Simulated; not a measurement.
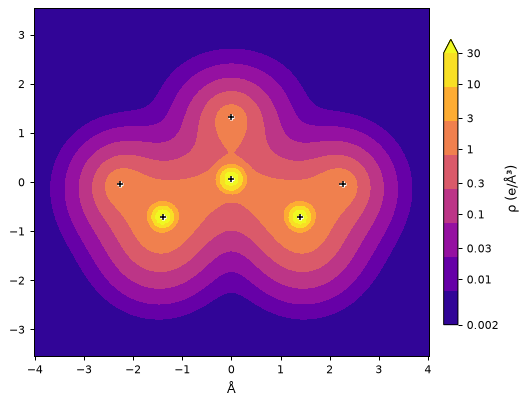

The electron density on a plane through atoms (crosses mark nuclei in the plane).

All numbers below come from RKS PBE0-D4/def2-TZVPP.

Candidates:
A. CH9GaSi
B. C3H11B
C. ClH3NSi···Br

> Which candidate gave the map?

Candidate B: C3H11B on the plane of atoms B1, C3 and H8, which holds B, C and H. C–B (1.59 Å): the density is about 1.4 e/Å³ at the midpoint. C–H (1.09 Å): the density is about 1.9 e/Å³ at the midpoint.

Cost: 3 timed runs behind this (PBE0-D4/def2-TZVPP; inputs of 7 to 15 atoms) took 2.2 to 4.8 s of wall time each, on 4 threads of various Arm Neoverse processors. The hosts were shared with other jobs. The program was a development build.
